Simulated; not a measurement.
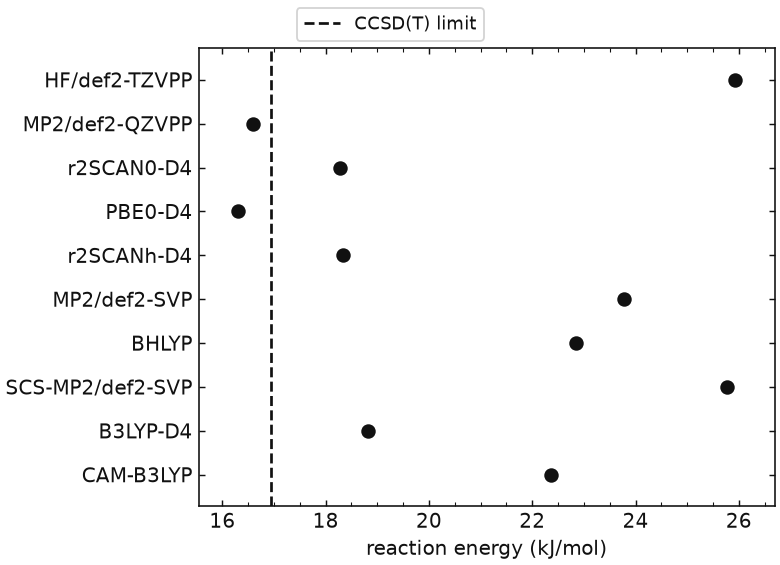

Electronic reaction energy of BH₂S₂Cl (SB(S)Cl) + H₂S (S) → BH₃S₃ (SB(S)S) + HCl (Cl) (SMILES in brackets) at several levels (functionals in def2-TZVPP unless a basis is named), isolated molecules at PBE0-D4 triple-zeta geometries, minima by their frequencies, no zero-point or thermal terms. The line is frozen-core CCSD(T) at the basis limit (MP2 extrapolated from triple and quadruple zeta, plus CCSD(T) less MP2 in a smaller set). No dispersion term is added to BHLYP and CAM-B3LYP. The distance of MP2/def2-QZVPP, MP2/def2-SVP and SCS-MP2/def2-SVP to the limit includes basis error.

What range do the values span, the line included?

From 16.3 kJ/mol (PBE0-D4) to 25.9 kJ/mol (HF/def2-TZVPP).

Give the values.

| level | kJ/mol | less CCSD(T) limit |
| --- | --- | --- |
| HF/def2-TZVPP | 25.9 | 9.0 |
| MP2/def2-QZVPP | 16.6 | −0.3 |
| r2SCAN0-D4 | 18.3 | 1.3 |
| PBE0-D4 | 16.3 | −0.6 |
| r2SCANh-D4 | 18.3 | 1.4 |
| MP2/def2-SVP | 23.8 | 6.8 |
| BHLYP | 22.8 | 5.9 |
| SCS-MP2/def2-SVP | 25.8 | 8.8 |
| B3LYP-D4 | 18.8 | 1.9 |
| CAM-B3LYP | 22.4 | 5.4 |
| CCSD(T) limit | 16.9 | 0.0 |
